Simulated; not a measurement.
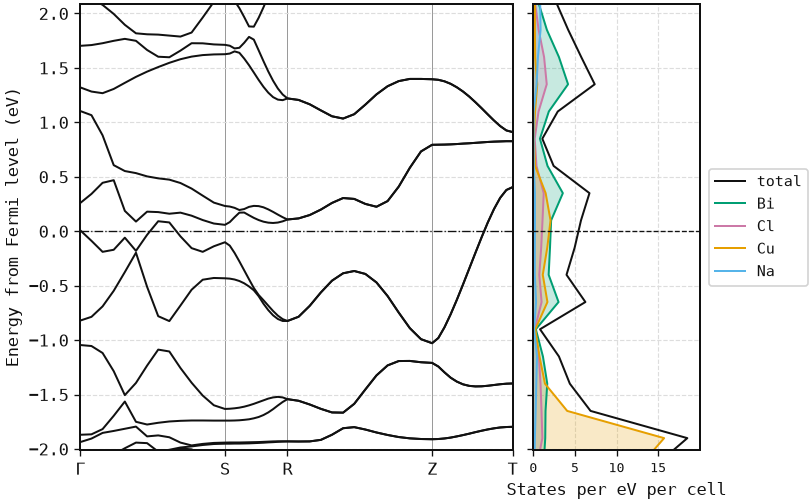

Band structure and density of states. Energies are counted from the Fermi level. The partial curves are projected on Löwdin-orthogonalised atomic shells.

Calculation on NaCuBiCl2, space group Cmcm, 10 atoms in the cell, cell charge −2 e.

DFT with PBEsol, PAW plane waves, no spin polarisation, 9×5×4 k mesh, 420 eV cutoff, Gaussian smearing of 0.2 eV.

**Is there a gap at the Fermi level?**

A metal: 2 bands cross the Fermi level along this path.

**What is the density of states at the Fermi level?**

The density of states at the Fermi level is about 5.3 per eV and cell (mean within 0.25 eV), or 0.53 per atom.

The structure was built from a prototype or by substitution, so it need not be a known phase. The atoms aren't at rest in this cell (largest force 2.0 eV/Å), so the relaxed material can differ. The cell carries a charge of -2 e on a uniform background. Spin-orbit coupling is left out, which matters for Bi.

The run behind this (10 atoms in its input) needed 3.5 min on one thread (processor not recorded). The program was a development build.
